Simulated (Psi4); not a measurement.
# HBr (hydrogen bromide): MP3/cc-pVTZ

What is the vertical singlet–triplet gap of HBr (hydrogen bromide) at MP3/cc-pVTZ? The job is set up through a Python script.

The calculation is run with Psi4 1.11.

## 1. The molecule

HBr: 2 atoms, total charge 0, spin state singlet. As SMILES, `Br`. The shape is that of a PBE0-D4/def2-TZVP optimisation.

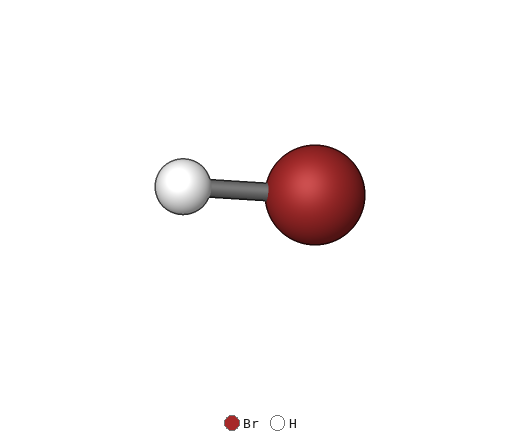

The structure, seen from a chosen angle (bromine red, hydrogen white).

## 2. A single-point energy at MP3/cc-pVTZ

run.py reads:

```python
import psi4

psi4.set_memory(2200000000)
psi4.set_num_threads(1)
psi4.set_output_file('psi4.out', False)

m = psi4.geometry("""
0 1
Br    -0.603220     0.217960    -0.305050
H      0.603220    -0.217960     0.305050
symmetry c1
""")

options = {'basis': 'cc-pVTZ', 'reference': 'rhf', 'puream': True, 'e_convergence': 1e-09, 'd_convergence': 1e-08, 'scf_type': 'pk', 'num_frozen_docc': 9, 'mp_type': 'conv'}
psi4.set_options(options)

e_tot, wfn = psi4.energy('mp3', molecule=m, return_wfn=True)
print(f'total energy {e_tot:.8f} hartree = {e_tot * 27.211386:.5f} eV')
for k, v in sorted(psi4.core.scalar_variables().items()):
    print(f'{k:45s} {v:18.10f}')
```

On the command line:

```console
$ python run.py
```

psi4.out:

```text
[...]
  Running in c1 symmetry.
[...]
  Nuclear repulsion =   13.038750007487819
[...]
  Multiplicity = 1
[...]
  Nalpha       = 18
  Nbeta        = 18
[...]
    Number of basis functions: 57
[...]
   @RHF iter   1: -2572.86212685206692   -1.61649e+00   1.64692e-02 DIIS/ADIIS
[...]
   @RHF iter  10: -2573.04832626688767   -1.36424e-12   8.66228e-10 DIIS
[...]
    Orbital Energies [Eh]
    ---------------------
    Doubly Occupied:
       1A   -490.034162     2A    -65.174769     3A    -58.529909
       4A    -58.528635     5A    -58.528635     6A     -9.848873
       7A     -7.460615     8A     -7.453701     9A     -7.453701
      10A     -3.204330    11A     -3.200358    12A     -3.200358
      13A     -3.191988    14A     -3.191988    15A     -1.032595
      16A     -0.580908    17A     -0.434191    18A     -0.434191
[...]
  @RHF Final Energy: -2573.04832626688767
   => Energetics <=
    Nuclear Repulsion Energy =             13.0387500074878186
    One-Electron Energy =               -3609.2063354626361615
    Two-Electron Energy =                1023.1192591882602301
    Total Energy =                      -2573.0483262668876705
[...]
 Multipole Moments:
 ------------------------------------------------------------------------------------
     Multipole            Electronic (a.u.)      Nuclear  (a.u.)        Total (a.u.)
 ------------------------------------------------------------------------------------
 L = 1.  Multiply by 2.5417464519 to convert [e a0] to [Debye]
 Dipole X            :          0.0000000            0.0000000            0.0000000
 Dipole Y            :          0.0000000           -0.0000000            0.0000000
 Dipole Z            :         -1.0658196            1.4657917            0.3999721
 Magnitude           :                                                    0.3999721
[...]
	SCS-MP2 Total Energy (a.u.)        : -2573.27635251768788
	SOS-MP2 Total Energy (a.u.)        : -2573.27154695422314
[...]
	SOS-PI-MP2 Total Energy (a.u.)     : -2573.28871777632594
[...]
	MP2 Total Energy (a.u.)            : -2573.28596364461782
[...]
	SCS-MP3 Total Energy (a.u.)        : -2573.27952385420303
[...]
	MP3 Total Energy (a.u.)            : -2573.29864899067888
[...]
```

Wall time 27 s (1 thread of Intel Xeon at 2.70GHz, shared host); peak memory 1 GiB.

## 3. The triplet, same level

job.py reads:

```python
import psi4

psi4.set_memory('2200 MB')
psi4.set_num_threads(1)
psi4.core.set_output_file('brh.out', False)

mol = psi4.geometry("""
0 3
Br    -0.603220     0.217960    -0.305050
H      0.603220    -0.217960     0.305050
units angstrom
symmetry c1
""")

psi4.set_options({
    'basis': 'cc-pVTZ',
    'reference': 'uhf',
    'puream': True,
    'e_convergence': 1e-09,
    'd_convergence': 1e-08,
    'scf_type': 'pk',
    'num_frozen_docc': 9,
    'maxiter': 100,
    'mp_type': 'conv',
})

result, w = psi4.energy("mp3", return_wfn=True)
print(f'mp3 energy: {result:.10f} Eh')
```

On the command line:

```console
$ python job.py
```

brh.out:

```text
[...]
  Running in c1 symmetry.
[...]
  Nuclear repulsion =   13.038750007487819
[...]
  Multiplicity = 3
[...]
  Nalpha       = 19
  Nbeta        = 17
[...]
    Number of basis functions: 57
[...]
   @UHF iter   1: -2572.71758405972651   -1.47195e+00   1.46450e-02 DIIS/ADIIS
[...]
   @UHF iter  12: -2572.83317539127211   -4.54747e-12   4.62415e-09 DIIS
[...]
   @S^2 Observed:                2.012999719E+00
[...]
    Orbital Energies [Eh]
    ---------------------
    Alpha Occupied:
       1A   -490.106368     2A    -65.245508     3A    -58.604671
       4A    -58.599550     5A    -58.597368     6A     -9.924836
       7A     -7.545728     8A     -7.527649     9A     -7.522276
      10A     -3.281771    11A     -3.277030    12A     -3.272805
      13A     -3.262251    14A     -3.260713    15A     -1.136146
      16A     -0.657749    17A     -0.573429    18A     -0.502513
      19A     -0.197993
    Alpha Virtual:
      20A      0.271233    21A      0.319372    22A      0.340095
      23A      0.346215    24A      0.423732    25A      0.453502
[...]
  @UHF Final Energy: -2572.83317539127211
   => Energetics <=
    Nuclear Repulsion Energy =             13.0387500074878186
    One-Electron Energy =               -3606.7066801805676732
    Two-Electron Energy =                1020.8347547818075327
    Total Energy =                      -2572.8331753912721069
  UHF NO Occupations:
  HONO-2 :   17  A 1.9966635
  HONO-1 :   18  A 1.0000000
[...]
 Multipole Moments:
 ------------------------------------------------------------------------------------
     Multipole            Electronic (a.u.)      Nuclear  (a.u.)        Total (a.u.)
 ------------------------------------------------------------------------------------
 L = 1.  Multiply by 2.5417464519 to convert [e a0] to [Debye]
 Dipole X            :         -0.0000000            0.0000000           -0.0000000
 Dipole Y            :         -0.0000000           -0.0000000           -0.0000000
 Dipole Z            :         -2.0229122            1.4657917           -0.5571205
 Magnitude           :                                                    0.5571205
[...]
	SCS-MP2 Total Energy (a.u.)        : -2573.03722449219458
	SOS-MP2 Total Energy (a.u.)        : -2573.03212012207769
[...]
	SOS-PI-MP2 Total Energy (a.u.)     : -2573.04742356290899
[...]
	MP2 Total Energy (a.u.)            : -2573.04743323242883
[...]
	SCS-MP3 Total Energy (a.u.)        : -2573.04092249344330
[...]
	MP3 Total Energy (a.u.)            : -2573.06222523742372
[...]
```

Standard output:

```text
mp3 energy: -2573.0622252374 Eh
```

It took 26 s on 1 thread of Intel Xeon at 2.70GHz, shared host; peak memory 1 GiB.

## 4. Summary of results

At MP3/cc-pVTZ, 9 core orbitals frozen:

| quantity | value |
| --- | --- |
| singlet: total energy | -2573.29865 Eh |
| singlet: HOMO energy (Hartree–Fock orbitals) | -11.81 eV |
| singlet: LUMO energy (Hartree–Fock orbitals) | 2.95 eV |
| singlet: HOMO–LUMO gap (Hartree–Fock orbitals) | 14.77 eV |
| singlet: correlation energy (9 core orbitals frozen) | -250.3 mEh |
| triplet: total energy | -2573.06223 Eh |
| triplet: HOMO energy (Hartree–Fock orbitals) (highest over α and β) | -5.39 eV |
| triplet: LUMO energy (Hartree–Fock orbitals) (lowest over α and β) | -2.06 eV |
| triplet: correlation energy (9 core orbitals frozen) | -229.0 mEh |
| triplet: ⟨S²⟩ of the reference determinant | 2.013 |
| vertical energy of the triplet above the singlet | 6.433 eV |

**Reading.** At this shape the triplet lies 6.43 eV (148 kcal/mol) above the singlet.
